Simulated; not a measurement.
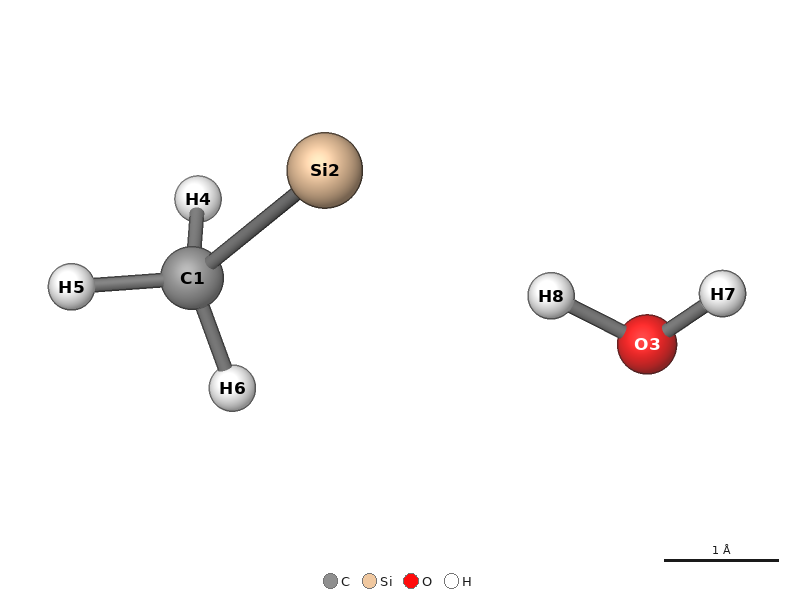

The atoms are numbered. The species has charge −1 and is a spin singlet. The geometry was computed by an optimisation with PBE0-D4/def2-TZVPD. No frequency run is at hand to confirm it as a minimum.

Give these bond angles: Si2–C1–H4, Si2–C1–H5, Si2–C1–H6, H4–C1–H5, H4–C1–H6, H5–C1–H6, H7–O3–H8.

```csv
angle,degrees
Si2–C1–H4,99.1
Si2–C1–H5,117.3
Si2–C1–H6,116.8
H4–C1–H5,106.4
H4–C1–H6,105.9
H5–C1–H6,109.5
H7–O3–H8,100.9
```

Time and hardware: the PBE0-D4/def2-TZVPD run behind this (8 atoms in its input) took 63 s of wall time on 2 threads of Arm Neoverse V2. The host was shared, so the time is rough. The program was a development build.
